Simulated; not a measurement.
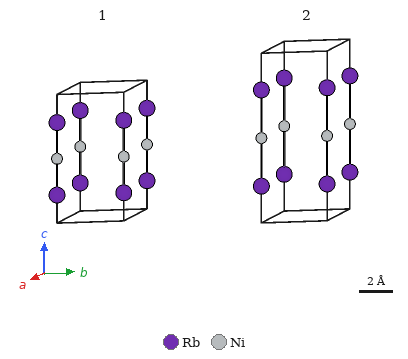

Two geometries of crystalline Rb2Ni (a generated structure, set up in P6/mmm) (coarse preliminary run), drawn at one scale. One is the start of a relaxation, the other its converged end. A ball-and-stick model of the cell of the calculation, seen slightly off an axis.

Computed with DFT PBE, scalar-relativistic, plane waves, PAW. Set-up: plane-wave cutoff 420 eV; k-point mesh 6 × 6 × 2; occupations gaussian; smearing width 0.1 eV; collinear spin; cell and atoms relaxed; force threshold 0.04 eV/Å; at most 70 steps.

**Which of the two is the end point?**

Structure 2 is the relaxed one. Over 7 accepted moves (9 points after the start) the energy falls by 441 meV per atom. The largest force component goes from 1.5 to 0.016 eV/Å. The pressure goes from 5.37 to 0.04 GPa. At 2 points the geometry stayed and the basis and grid were re-selected for the new cell (energy shift of 19.6 meV per atom at most each time). The largest moves relative to the cell, 0.018 Å, are those of Rb atoms. Ni stays in place. The drawn cell changes as follows: a = b 4.116 → 4.049 Å (−1.6 %), c 7.951 → 10.490 Å (+31.9 %); the volume changes by +27.7 %. Near-neighbour distances that change, for instance: Rb–Rb 3.471 → 4.543 Å, Ni–Rb 2.240 → 2.973 Å. The space group stays P6/mmm (No. 191). The program noted that the starting moments weren't kept. The run may lie on a higher electronic state than the lowest, so the end point isn't shown to be the ground-state structure. Cost: 39 s on 1 thread of Intel(R) Xeon(R) 6975P-C (Granite Rapids), on a shared host, peak memory 0.52 GiB.

Limits of the set-up: the k-point mesh may be coarse for a cell with partly filled bands.
